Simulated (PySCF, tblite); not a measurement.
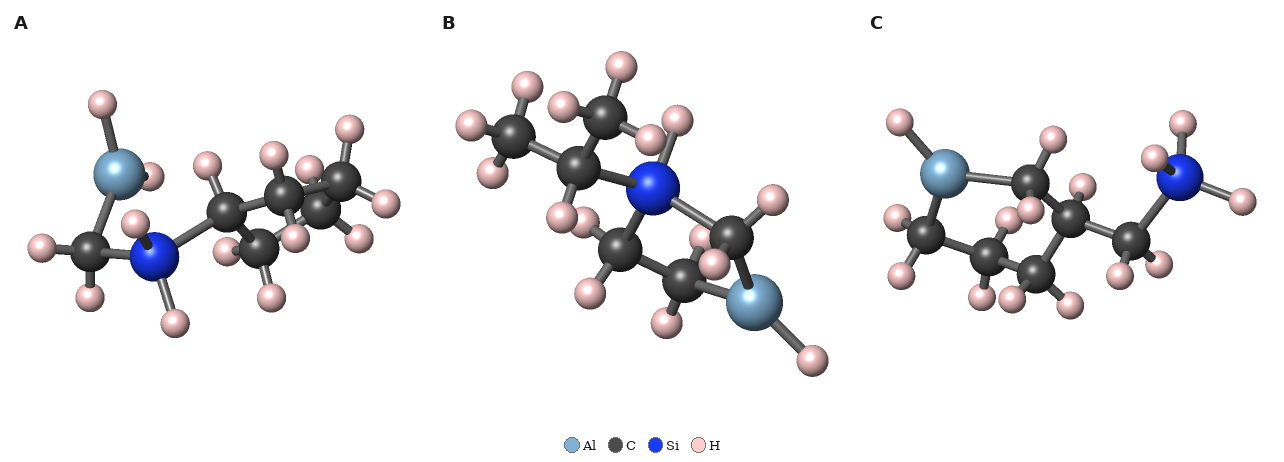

(Drawn from a calculation with PySCF and tblite.)

```xyz
23
charge 0, multiplicity 1
Si    3.1924   -0.0163   -0.8352
C     1.7362   -0.8708    0.0424
C     0.3629   -0.2429   -0.2224
C    -0.7236   -1.0311    0.5307
C    -2.1420   -0.8525   -0.0270
C    -2.8366    0.4367    0.4622
Al   -1.5174    1.9152    0.2358
C     0.3611    1.2513    0.1618
H     2.8243    0.2761   -2.2237
H     4.3411   -0.9261   -0.8158
H     3.5757    1.2259   -0.1593
H     1.7102   -1.9189   -0.2694
H     1.9145   -0.8795    1.1210
H     0.1539   -0.3274   -1.2965
H    -0.4703   -2.0940    0.4839
H    -0.7124   -0.7347    1.5840
H    -2.7393   -1.7240    0.2625
H    -2.0891   -0.8481   -1.1197
H    -3.7867    0.5552   -0.0776
H    -3.1269    0.2854    1.5131
H    -1.9031    3.4015    0.0666
H     0.8680    1.3453    1.1352
H     1.0023    1.8005   -0.5426
```

Which picture belongs to the input above?

C. The file holds C6H15AlSi, `[SiH3]C[C@H]1CC[CH2][AlH][CH2]1`.

Wall times with 23 atoms in the input: PySCF, 87 s, on one thread of Arm Neoverse N1. The hosts were shared with other jobs, which can slow a run.
